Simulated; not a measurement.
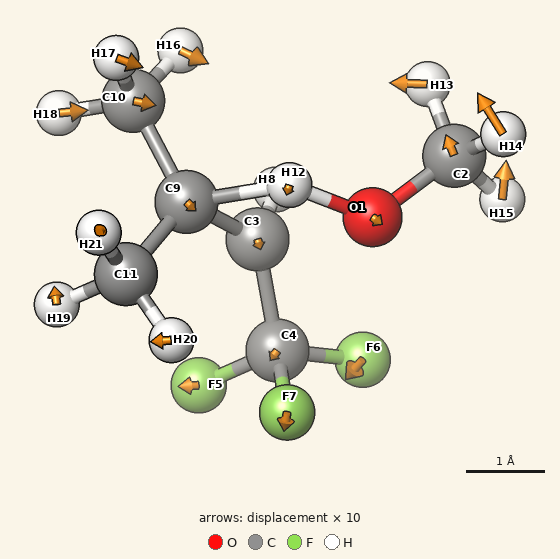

A saddle-point search of C6H11F3O. The starting structure is drawn; orange arrows show the displacements, 10 times their true length. The two geometries are superimposed by the best rigid fit.

The picture is a ball-and-stick view, seen at a tilt.

The reaction that was planned forms O1–H12 and breaks O1–C3, C9–H12 (atoms numbered from 1 in input order).

Method: RKS PBE0-D4/def2-TZVP.

**Which element moves most?**

Hydrogen: up to 0.065 Å, against 0.042 Å for fluorine.

**What happened in the run?**

The search converged after 18 steps with a largest force component of 0.00051 eV/Å and a curvature of −27.33 eV/Å² along the mode that it followed. H14 moves most after the best rigid fit: 0.065 Å. By element the largest moves are H 0.065 Å, F 0.042 Å, C 0.032 Å, O 0.018 Å. Near-neighbour distances that change, for instance: C9–H12 1.452 → 1.436 Å, O1–H12 1.237 → 1.250 Å, C10–H18 1.106 → 1.097 Å, C10–H16 1.101 → 1.093 Å. The run took about 500 s of wall time on a shared GPU.

Hardware: one NVIDIA H100 GPU, with 4 threads (processor not recorded). The GPU was shared with other jobs. The program was a development build.
